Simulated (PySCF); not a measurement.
**Run report: C$_{2}$H$_{6}$Cl$_{4}$Si$_{2}$, geometry relaxation**

- system: C$_{2}$H$_{6}$Cl$_{4}$Si$_{2}$
- method: PBE0-D3(BJ)/def2-SVP geometry optimisation from a GFN2-xTB Hessian, gas phase (PySCF 2.14.0)

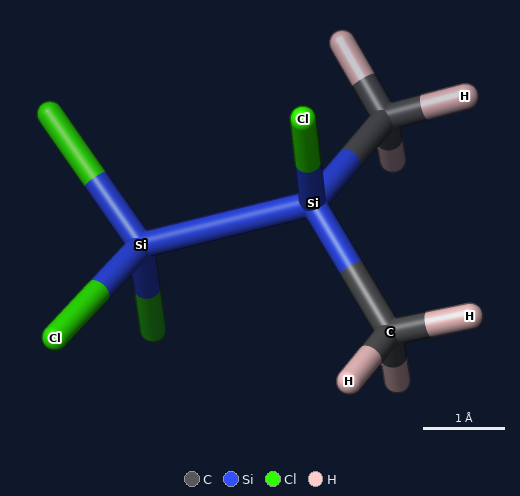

*The starting structure (stick view, seen at a tilt).*

Bond lengths as drawn: Cl–Si 2.03 to 2.04 Å, C–H 1.09 Å, C–Si 1.91 Å and Si–Si 2.34 Å.

### Input
```
{"job": {"kind": "geom", "xc": "PBE0", "basis": "def2-SVP", "d3": "d3bj", "grid": 1, "maxiter": 40}, "charge": 0, "multiplicity": 1}
C     -1.099938     1.446359    -0.577706
Si    -0.298776     0.087795     0.491851
C     -0.994211    -1.626567     0.035079
Cl    -0.732403     0.461323     2.439715
Si     2.016714     0.100236     0.152011
Cl     2.423638    -0.277462    -1.805800
Cl     2.891117     1.880395     0.588560
Cl     3.003548    -1.311688     1.227539
H     -0.718676     2.430262    -0.317816
H     -2.178328     1.470967    -0.446643
H     -0.899769     1.285972    -1.632699
H     -2.070141    -1.670387     0.180607
H     -0.791772    -1.869442    -1.003607
H     -0.551680    -2.408236     0.646743
```

The first line tells a small driver script what to run in PySCF; the rest is the geometry in Å.

Run on 1 CPU thread, shared host.

Launch command:
```bash
OMP_NUM_THREADS=1 python <driver script> task.json out
```

### Output
```
step      E/eV     max force
  0    -67977.07486   1.7131
  1    -67977.20130   0.4817
  2    -67977.21601   0.1133
  3    -67977.21605   0.0980
  4    -67977.21738   0.0669
  5    -67977.21758   0.0236
```

### Trajectory as extended XYZ (Å, eV, eV/Å), 6 frames, from step=0 to step=5
```
14
Properties=species:S:1:pos:R:3:forces:R:3 step=0 energy=-67977.07486
C    -1.0999    1.4464   -0.5777    0.5160  -0.5280   0.5250
Si   -0.2988    0.0878    0.4919   -0.6590  -0.3320  -1.5460
C    -0.9942   -1.6266    0.0351    0.4750   0.7230   0.2740
Cl   -0.7324    0.4613    2.4397   -0.0430   0.1870   0.9290
Si    2.0167    0.1002    0.1520   -0.3390   0.0260   0.1830
Cl    2.4236   -0.2775   -1.8058   -0.0690  -0.1410  -0.6900
Cl    2.8911    1.8804    0.5886    0.1220   0.6420   0.1790
Cl    3.0035   -1.3117    1.2275    0.1530  -0.5190   0.4110
H    -0.7187    2.4303   -0.3178    0.2400   0.4130   0.1820
H    -2.1783    1.4710   -0.4466   -0.5010  -0.1250   0.1760
H    -0.8998    1.2860   -1.6327    0.1780  -0.1810  -0.5180
H    -2.0701   -1.6704    0.1806   -0.5100   0.1500   0.1210
H    -0.7918   -1.8694   -1.0036    0.1720  -0.0200  -0.5490
H    -0.5517   -2.4082    0.6467    0.2640  -0.2950   0.3230
14
Properties=species:S:1:pos:R:3:forces:R:3 step=1 energy=-67977.20130
C    -1.0845    1.4595   -0.5871   -0.0950  -0.0010  -0.0470
Si   -0.3397    0.0807    0.4298    0.1810   0.0860   0.4380
C    -0.9626   -1.6377    0.0389   -0.0850  -0.0320  -0.0430
Cl   -0.6388    0.4866    2.4777    0.0040  -0.0990  -0.4240
Si    1.9831    0.1006    0.1503   -0.0840  -0.0510  -0.1010
Cl    2.3166   -0.2761   -1.8716    0.0390   0.0500   0.2200
Cl    2.8249    1.9258    0.6248   -0.0320  -0.1620  -0.0380
Cl    2.8994   -1.3889    1.2535   -0.0410   0.1530  -0.1280
H    -0.6931    2.4409   -0.2733    0.0160  -0.1040   0.0240
H    -2.1814    1.4742   -0.4734    0.0500  -0.0050  -0.0020
H    -0.8473    1.3199   -1.6557    0.0010  -0.0280   0.0690
H    -2.0582   -1.6895    0.1563    0.0560   0.0070  -0.0040
H    -0.7109   -1.9096   -1.0013   -0.0070   0.0610   0.0710
H    -0.5082   -2.3868    0.7090   -0.0030   0.1250  -0.0350
14
Properties=species:S:1:pos:R:3:forces:R:3 step=2 energy=-67977.21601
C    -1.0732    1.4301   -0.5946   -0.0410   0.1020  -0.0230
Si   -0.3295    0.0810    0.4551   -0.0680  -0.0090  -0.0170
C    -0.9723   -1.6177    0.0381   -0.0440  -0.0860   0.0230
Cl   -0.6849    0.4784    2.4676    0.0320  -0.0010  -0.0310
Si    1.9774    0.1021    0.1565    0.1010   0.0480   0.0180
Cl    2.3521   -0.2352   -1.8528   -0.0140   0.0110   0.0530
Cl    2.8025    1.9243    0.6651   -0.0340  -0.0830  -0.0200
Cl    2.9158   -1.3813    1.2368   -0.0160   0.0330  -0.0370
H    -0.6223    2.4062   -0.3524   -0.0340  -0.0560  -0.0080
H    -2.1617    1.4972   -0.4285    0.0690  -0.0090  -0.0100
H    -0.8916    1.2185   -1.6621    0.0020   0.0070   0.0630
H    -2.0558   -1.6819    0.2342    0.0620   0.0120  -0.0150
H    -0.7935   -1.8367   -1.0271    0.0070   0.0050   0.0220
H    -0.4635   -2.3855    0.6419   -0.0220   0.0270  -0.0180
14
Properties=species:S:1:pos:R:3:forces:R:3 step=3 energy=-67977.21605
C    -1.0759    1.4329   -0.5911    0.0050  -0.0220  -0.0330
Si   -0.3270    0.0815    0.4538   -0.0470  -0.0260  -0.0820
C    -0.9777   -1.6209    0.0585    0.0370  -0.0260  -0.0270
Cl   -0.6631    0.4912    2.4613   -0.0010   0.0150   0.0870
Si    1.9781    0.1009    0.1369    0.0290  -0.0110   0.0020
Cl    2.3307   -0.2062   -1.8782   -0.0130   0.0010  -0.0250
Cl    2.8167    1.9038    0.6618    0.0130   0.0420   0.0170
Cl    2.9291   -1.4007    1.1731   -0.0030  -0.0200   0.0130
H    -0.7052    2.4167   -0.2704    0.0130   0.0270  -0.0030
H    -2.1736    1.4257   -0.5058    0.0000   0.0060   0.0070
H    -0.8028    1.2833   -1.6486   -0.0110   0.0050   0.0300
H    -2.0740   -1.6445    0.1563   -0.0050  -0.0100   0.0010
H    -0.7081   -1.8978   -0.9743   -0.0170   0.0080   0.0380
H    -0.5479   -2.3663    0.7447   -0.0010   0.0090  -0.0250
14
Properties=species:S:1:pos:R:3:forces:R:3 step=4 energy=-67977.21738
C    -1.0779    1.4335   -0.6055    0.0150  -0.0550   0.0300
Si   -0.3344    0.0831    0.4451    0.0230  -0.0030   0.0140
C    -0.9739   -1.6272    0.0606    0.0200   0.0620   0.0150
Cl   -0.6637    0.5046    2.4567   -0.0060  -0.0070   0.0050
Si    1.9770    0.1060    0.1469   -0.0060  -0.0150  -0.0040
Cl    2.3374   -0.1715   -1.8728    0.0040   0.0040   0.0080
Cl    2.8209    1.8975    0.7101   -0.0080  -0.0090  -0.0010
Cl    2.9070   -1.4210    1.1698   -0.0110   0.0230  -0.0190
H    -0.6667    2.4122   -0.3233    0.0250   0.0460   0.0210
H    -2.1699    1.4643   -0.4838   -0.0580   0.0020   0.0110
H    -0.8460    1.2511   -1.6651    0.0130  -0.0100  -0.0520
H    -2.0624   -1.6750    0.2081   -0.0520  -0.0010   0.0080
H    -0.7485   -1.8864   -0.9840    0.0160  -0.0150  -0.0580
H    -0.4995   -2.3717    0.7150    0.0250  -0.0210   0.0230
14
Properties=species:S:1:pos:R:3:forces:R:3 step=5 energy=-67977.21758
C    -1.0752    1.4323   -0.6032   -0.0050   0.0190   0.0130
Si   -0.3355    0.0814    0.4487    0.0170   0.0050   0.0130
C    -0.9738   -1.6264    0.0577   -0.0090  -0.0040   0.0000
Cl   -0.6672    0.4967    2.4621    0.0010  -0.0070  -0.0210
Si    1.9741    0.1058    0.1465   -0.0070   0.0160  -0.0040
Cl    2.3381   -0.1747   -1.8717    0.0000   0.0050   0.0050
Cl    2.8082    1.9034    0.7065   -0.0040  -0.0090  -0.0020
Cl    2.9088   -1.4133    1.1728    0.0080  -0.0060  -0.0010
H    -0.6443    2.4090   -0.3356   -0.0090  -0.0160   0.0020
H    -2.1666    1.4816   -0.4674    0.0020  -0.0020   0.0010
H    -0.8588    1.2361   -1.6652    0.0010   0.0000  -0.0020
H    -2.0643   -1.6750    0.2009   -0.0010  -0.0030   0.0000
H    -0.7433   -1.8853   -0.9877    0.0030   0.0040  -0.0050
H    -0.5008   -2.3720    0.7136    0.0030  -0.0010   0.0000
```

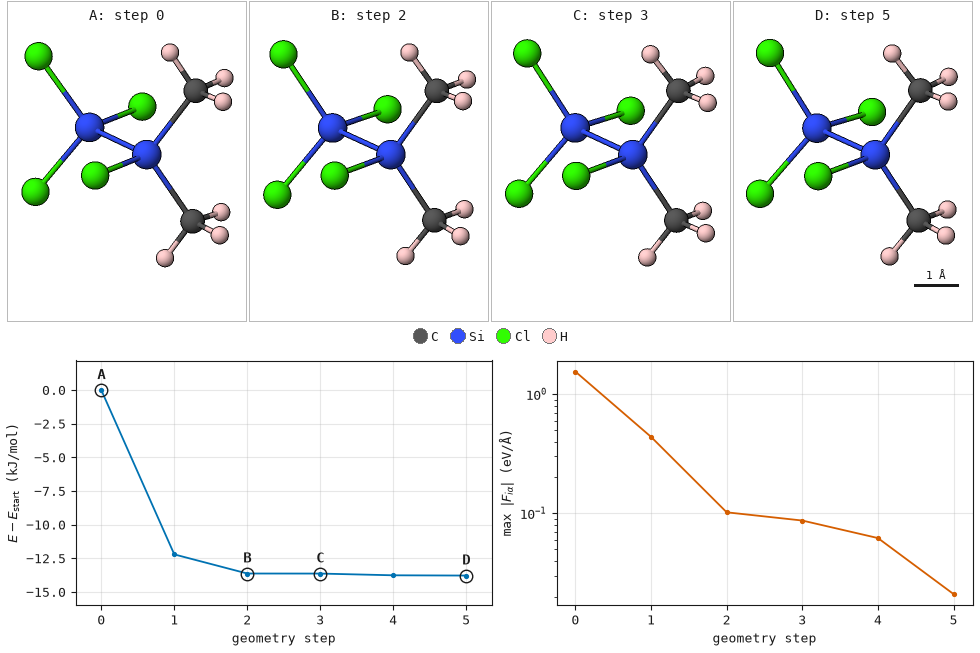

*Frames of the relaxation (ball-and-stick view, seen at a tilt) above the curves, on which the letters mark them (steps are counted from 0).*

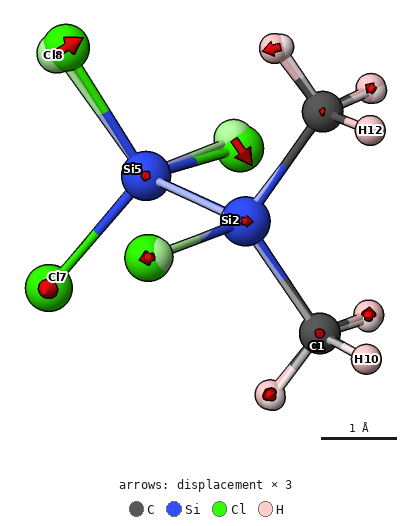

*Start (faint) and end (solid) with the displacements as red arrows, magnified 3 times (ball-and-stick view, seen at a tilt). The two geometries are laid on each other by the best rigid fit.*

The largest moves after the best rigid fit, 0.15 Å, are those of Cl6, Cl7 and Cl8. Largest moves by element: Cl 0.15 Å, H 0.09 Å, Si 0.06 Å, C 0.04 Å. Among the contacts that change: Si2–Cl4 2.030 → 2.082 Å, Si2–C3 1.906 → 1.865 Å, C1–Si2 1.906 → 1.865 Å, Si5–Cl6 2.035 → 2.070 Å. Among the angles that change: Cl4–Si2–Si5 110.5° → 106.3°, C1–Si2–C3 110.7° → 114.2°, Cl7–Si5–Cl8 106.6° → 109.0°. The energy falls by 13.8 kJ/mol in 5 geometry steps. Largest force component: 1.5 eV/Å at the start, 0.021 eV/Å at the end. (Atoms are counted from 1 in the order of the input.)

### Key numbers

| quantity | value |
| --- | --- |
| outcome | converged |
| total energy | −2498.116690 hartree |
| wall time | 1.8 min |
| peak memory | 0.74 GiB |

Hardware: one thread of Arm Neoverse V1. The machine was shared with other jobs.
